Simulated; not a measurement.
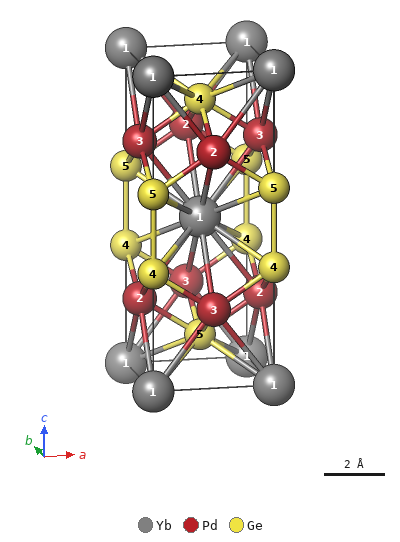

**Figure 1.** The structure as given in the input (ball-and-stick view of the cell 2 times as large as that of the calculation, set on its symmetry axes, seen slightly off an axis; atoms are numbered from 1 in the order of the input). An atom can appear more than once, as a periodic image.

Single-point calculation, with input and output: YbGe₂Pd₂

System: YbGe₂Pd₂ (I4/mmm, 5 atoms in the cell).
Method: DFT PBE, scalar-relativistic, plane waves, PAW, no spin polarisation.

The structure was built on a prototype by a generator; it need not be a known phase. Figures and captions count atoms from 1; the log counts them from 0 in places.

## Input
```yaml
crystal:
  lattice:
    - [-2.06837616, 2.06837616, 5.41668807]
    - [2.06837616, -2.06837616, 5.41668807]
    - [2.06837616, 2.06837616, -5.41668807]
  atoms:
    - { symbol: Yb, position: [0.0, 0.0, 0.0] }
    - { symbol: Pd, position: [0.75, 0.25, 0.5] }
    - { symbol: Pd, position: [0.25, 0.75, 0.5] }
    - { symbol: Ge, position: [0.374, 0.374, 0.0] }
    - { symbol: Ge, position: [0.626, 0.626, 0.0] }
basis:
  ecutwfc: 420
kpoints:
  mp_grid: { grid: [6, 6, 6] }
hamiltonian:
  xc: pbe
scf:
  occupations: { method: gaussian, width: 0.1 }
output:
  forces: true
  stress: true
  eigenvalues: true
```

Hardware: 8 threads of Intel Xeon (Granite Rapids), 32 GiB of memory available, shared host.

Launched with:
```bash
dft run input.yaml --threads 8 --pin off --max-ram 14336MiB --backend cpu --events-out ev --progress --plain --runs-dir out
```

## The program's output
```
basis.fft_grid_basis auto: the FFT boxes are laid along the combinations [[1, 0, 1], [0, 1, 1], [0, 0, 1]] of the cell's own vectors, 4.137, 4.137 and 6.156 Å long. The dense box has 30×30×45 points. Along the cell's own vectors, as sized, it would have 45×45×45, 2.25 times as many. Of the 16 symmetry operations that the crystal satisfies within crystal.symmetry.tolerance (time reversal apart; of a slab, those that keep its plane) the dense box along the cell's own vectors carries 16, and the one as laid loses 12 of those. basis.fft_grid_basis: typed keeps the cell's own vectors: state it where this run's energies or levels are differenced outside the engine with another run's, or held beside a run that keeps those vectors.
Engine: dft, x86_64-unknown-linux-gnu
Pseudopotentials: kind: paw
Pseudopotential: Yb, paw, valence charge 24, recommended cutoff 420 eV (normal), Yb.paw
Pseudopotential: Pd, paw, valence charge 18, recommended cutoff 420 eV (normal), Pd.paw
Pseudopotential: Ge, paw, valence charge 14, recommended cutoff 420 eV (normal), Ge.paw
Functional definition: PBE
  parameter kappa = 0.804
  parameter beta = 0.06672455060314922
  exchange = pbe_x(kappa = kappa, mu = beta*pi^2/3)
  correlation = pbe_c(beta = beta)
Crystal: 5 atoms, lattice volume = 92.694 Å³
Basis set: ecut = 420 eV, 1799 PW (Γ), FFT grids on a1+a3, a2+a3, a3, exchange–correlation on 60×60×90 points (8 copies of the dense FFT grid, shifted against one another)
Bands: 53, of which v1, the nominal top of the filled ones, is band 44 counted from 1 (43 counted from 0)
Symmetry: 16 space group operations
Space group: I4/mmm (ITA 139), of the structure as read, at distance tolerance 4.5e-5 Å
k-points: 30 of 216
Non-local potential: Yb, projectors of the file, l = 0: 3, l = 1: 2, l = 2: 2, l = 3: 3
Non-local potential: Pd, projectors of the file, l = 0: 2, l = 1: 2, l = 2: 2, l = 3: 1
Non-local potential: Ge, projectors of the file, l = 0: 2, l = 1: 2, l = 2: 3, l = 3: 1
PAW form: soft (Blöchl's): semilocal exchange-correlation on the pseudo side does not see the compensation charge
PAW one-centre angular grid: Yb, 590 points (default); XC on 64 Gauss nodes
PAW one-centre angular grid: Pd, 590 points (default); XC on 64 Gauss nodes
PAW one-centre angular grid: Ge, 590 points (default); XC on 64 Gauss nodes
Initial density: superposition of atomic densities (neutral atoms: chi_scale 0, normalization atom), corrected by the library's trained network
Initial wavefunctions: pseudopotential atomic-orbital guess
Functional: x = pbe(κ = 0.804, μ = 0.2195149727645171), c = pbe(β = 0.06672455060314922)
SCF iter   1: F=—  HF=-36334.046582 eV  |F-HF|=—  |Δ(HF+E_count)|=         —  Δρ=1.03e-2  dr2=1.04e-1  ethr=1.77e-3  ⟨swp⟩=6.1  Hψ=6021  notcnv=0  defer=11
preconditioner: auto → Kerker (q_TF=auto, 2.705 Å⁻¹)  [metal: Δε(μ)=0.022 eV  Ē_g=14.663 eV  σ=0.100 eV  W_gap=0.12  n_scr=32 (ndim 8)  ℏωp=32.3 eV  f_vac=0.000  D(μ)=4.19/eV (n_scr^D=32)]
SCF iter   2: F=—  HF=-36334.037826 eV  |F-HF|=—  |Δ(HF+E_count)|=   8.76e-3  Δρ=3.75e-3  dr2=1.61e-2  ethr=1.18e-4  ⟨swp⟩=2.0  Hψ=2331  notcnv=0  defer=15
SCF iter   3: F=—  HF=-36334.036350 eV  |F-HF|=—  |Δ(HF+E_count)|=   1.48e-3  Δρ=1.21e-3  dr2=2.53e-3  ethr=1.83e-5  ⟨swp⟩=1.7  Hψ=1753  notcnv=0  defer=15
SCF iter   4: F=—  HF=-36334.036030 eV  |F-HF|=—  |Δ(HF+E_count)|=   3.19e-4  Δρ=3.37e-4  dr2=1.80e-4  ethr=2.87e-6  ⟨swp⟩=2.0  Hψ=2409  notcnv=0  defer=15
SCF iter   5: F=—  HF=-36334.036062 eV  |F-HF|=—  |Δ(HF+E_count)|=   3.11e-5  Δρ=1.36e-4  dr2=2.76e-5  ethr=2.05e-7  ⟨swp⟩=2.0  Hψ=2788  notcnv=0  defer=15
SCF iter   6: F=—  HF=-36334.036063 eV  |F-HF|=—  |Δ(HF+E_count)|=   1.24e-6  Δρ=1.10e-4  dr2=1.27e-5  ethr=3.14e-8  ⟨swp⟩=2.2  Hψ=2716  notcnv=0  defer=15
SCF iter   7: F=—  HF=-36334.036061 eV  |F-HF|=—  |Δ(HF+E_count)|=   2.14e-6  Δρ=3.12e-5  dr2=1.30e-6  ethr=1.45e-8  ⟨swp⟩=2.6  Hψ=2639  notcnv=0  defer=15
SCF iter   8: F=—  HF=-36334.036060 eV  |F-HF|=—  |Δ(HF+E_count)|=   6.82e-7  Δρ=2.65e-5  dr2=6.97e-7  ethr=1.48e-9  ⟨swp⟩=2.0  Hψ=2792  notcnv=0  defer=15
SCF iter   9: F=-36334.036060 eV  HF=-36334.036060 eV  |F-HF|=4.51e-8  |Δ(HF+E_count)|=   9.42e-8  Δρ=7.97e-6  dr2=6.49e-8  ethr=1.14e-10  ⟨swp⟩=9.2  Hψ=8907  notcnv=0
SCF 1 converged in 9 iterations: F = -36334.036060 eV  dr2 = 6.49e-8
  greatest PAW one-centre occupation: 0.999 electrons in one spin orbital (limit 2), on the Pd atom at site 2 (counted from 0), in its partial waves of l = 0
```

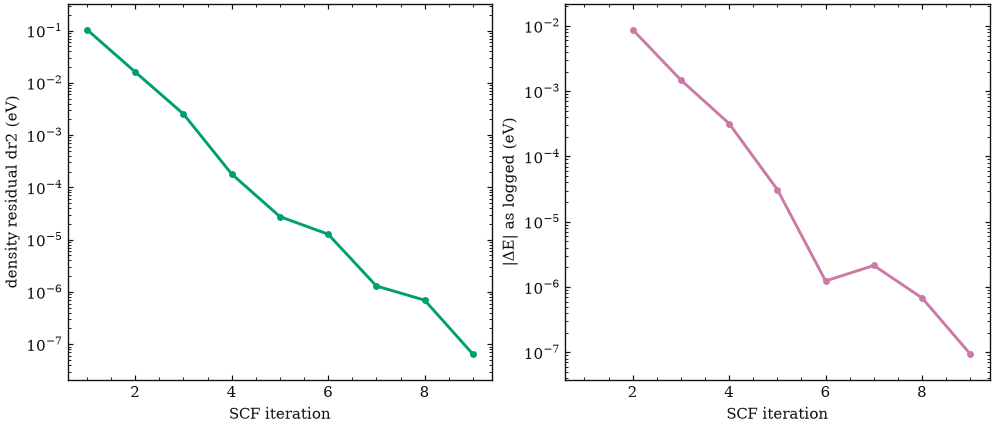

**Figure 2.** Convergence of the self-consistent field: density residual dr2 and size of the energy change against the SCF iteration. The residual falls at every step.

```
SCF converged after 9 iterations
Free energy (F): -36334.036060 eV
Harris-Foulkes:  -36334.036060 eV  (|F-HF|=4.51e-8)
Internal energy: -36334.013956 eV  (E = F + TS)
E sigma→0 (E₀):  -36334.025008 eV
Entropy (-TS):   -0.022104 eV (-4.421 meV/atom)
Fermi energy:    15.297602 eV
--- Per-component energies (eV) ---
  E_band       = -470.307682
  E_kinetic    = 1611.075928
  E_local      = -14078.559199  (includes V_loc(G=0)·N_el)
  E_nonlocal   = 1816.349714
  E_hartree    = 6053.537844
  E_xc         = -656.037393
  E_vxc        = -761.659531  (∫ρ·V_xc dr)
  E_paw        = -18892.322661  (= ΣΔE_a)
  E_vpaw       = -1164.580248  (= ΣTr[D̂ρ^β])
  E_aug_tail   = 0.000950  (compensation charges beyond the density's cutoff)
  E_ewald      = -12188.059139
  E_smearing   = -0.022104  (= −TS)
  E_closure    = 0.000000  (closes the sum)
  Σ components = -36334.036060   (vs F -36334.036060, Δ=0.00e0)
--- Forces (eV/Å), atoms counted from 1 ---
  atom   1  Yb    -0.00000000    -0.00000000     0.00000000
  atom   2  Pd     0.00000000     0.00000000    -0.00000000
  atom   3  Pd    -0.00000000     0.00000000     0.00000000
  atom   4  Ge     0.00000000     0.00000000     1.19039484
  atom   5  Ge    -0.00000000     0.00000000    -1.19039484
  max |Σ_I F_I| component: 2.22e-16 eV/Å
--- Stress (GPa, compression-positive) ---
        6.398854      -0.000000       0.000000
       -0.000000       6.398854       0.000000
        0.000000      -0.000000      -0.880557
  P = ⅓ Tr σ = 3.9724 GPa (39.724 kbar)
--- Band table (eV; the first three rows and the last of 30) ---
  k-point 0: bands = ["-69.7284", "-69.7123", "-36.1775", "-35.5266", "-35.5266", "-35.4718", "-35.4495", "-35.4214", "-35.4214", "-9.2962", "-9.2712", "-9.2712", "-9.2299", "-9.2299", "-9.2172", "-9.2169", "-9.2054", "-9.2032", "-9.1962", "-8.5083", "-8.5083", "-8.4880", "4.2050", "6.7163", "9.2579", "10.3895", "10.3895", "10.4494", "11.2725", "12.1062", "12.1062", "12.4298", "13.0265", "13.0465", "13.9701", "14.5801", "14.5801", "14.8667", "14.8667", "14.9257", "14.9473", "14.9734", "14.9822", "14.9822", "15.9287", "17.5151", "17.5151", "17.6424", "19.4820", "20.4059", "20.5101", "20.6891", "21.5128"]
  k-point 1: bands = ["-69.7264", "-69.7143", "-36.1770", "-35.5297", "-35.4980", "-35.4689", "-35.4522", "-35.4510", "-35.4189", "-9.2960", "-9.2730", "-9.2689", "-9.2316", "-9.2309", "-9.2167", "-9.2155", "-9.2103", "-9.2013", "-9.1968", "-8.5239", "-8.5208", "-8.4854", "4.5999", "6.7867", "9.6600", "9.9988", "10.6659", "10.7880", "11.0709", "11.7697", "12.3070", "12.5415", "12.7103", "12.7171", "12.9046", "14.2330", "14.8703", "14.8806", "14.8913", "14.9572", "14.9621", "14.9847", "14.9893", "15.0126", "15.1652", "15.8196", "18.5580", "18.8809", "19.6616", "20.2903", "21.1787", "21.2004", "21.5656"]
  k-point 2: bands = ["-69.7223", "-69.7183", "-36.1759", "-35.5361", "-35.5098", "-35.4631", "-35.4576", "-35.4404", "-35.4140", "-9.2953", "-9.2766", "-9.2743", "-9.2350", "-9.2316", "-9.2156", "-9.2124", "-9.2098", "-9.2057", "-9.1957", "-8.5506", "-8.5462", "-8.4756", "5.3595", "6.9314", "9.5088", "10.4251", "10.6424", "11.1524", "11.2898", "11.5776", "11.7829", "12.2513", "12.3012", "12.5798", "12.8520", "13.6162", "14.1647", "14.9152", "14.9166", "14.9215", "14.9369", "14.9560", "14.9683", "14.9817", "14.9965", "15.2966", "18.4774", "18.5427", "19.4017", "20.4926", "20.5476", "20.7822", "21.3341"]
  k-point 29: bands = ["-69.7284", "-69.7123", "-36.1780", "-35.5266", "-35.5266", "-35.4712", "-35.4495", "-35.4214", "-35.4214", "-9.2965", "-9.2716", "-9.2716", "-9.2296", "-9.2296", "-9.2219", "-9.2122", "-9.2010", "-9.2009", "-9.2008", "-8.5079", "-8.5079", "-8.4949", "5.1796", "5.3490", "9.3052", "10.4143", "10.4143", "10.4551", "10.8800", "11.9661", "11.9661", "12.1521", "13.0266", "13.9700", "14.3460", "14.3460", "14.9011", "14.9320", "14.9320", "14.9321", "14.9494", "15.1508", "15.1508", "15.4725", "16.6887", "17.3123", "18.1901", "18.6783", "18.6783", "19.3410", "20.4396", "21.1100", "21.1100"]
```

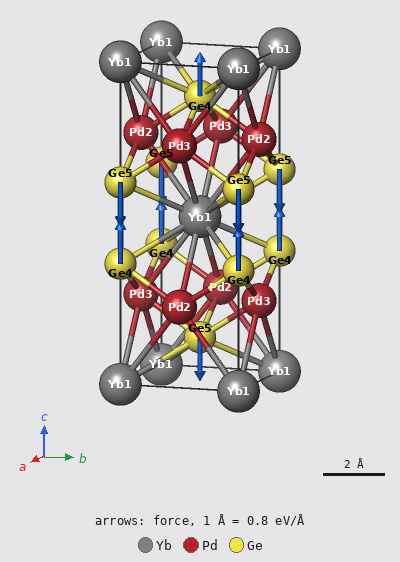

**Figure 3.** Forces on the atoms as blue arrows (ball-and-stick view of the cell 2 times as large as that of the calculation, set on its symmetry axes, seen slightly off an axis; atoms are numbered from 1 in the order of the input). The largest act on Ge4, Ge5 (1.19 eV/Å). The geometry is not a stationary point of this energy.

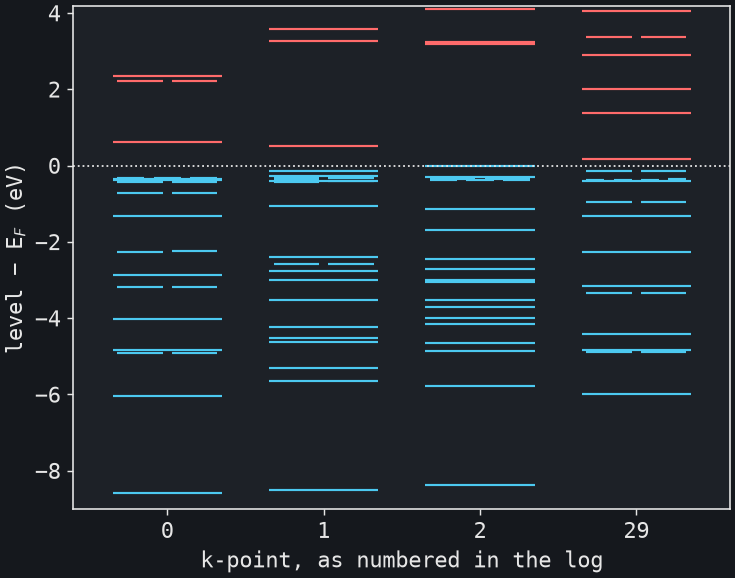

**Figure 4.** Kohn–Sham levels near the Fermi level (dotted) at the few k-points that the log prints; levels within 0.02 eV of each other stand side by side. The system is metallic on the full mesh.

## Key numbers

| quantity | value |
| --- | --- |
| outcome | converged |
| space group (tolerance 0.01 Å) | I4/mmm (139) |
| electrons treated | 88 |
| free energy | −36334.0361 eV |
| Fermi energy | 15.298 eV |
| gap on the k-point mesh | none (metallic) |
| pressure | 3.97 GPa |
| largest force (length of the vector) | 1.190 eV/Å |
| wall time | 1.2 s (CPU time 7.3 s) |
| peak memory | 0.63 GiB |
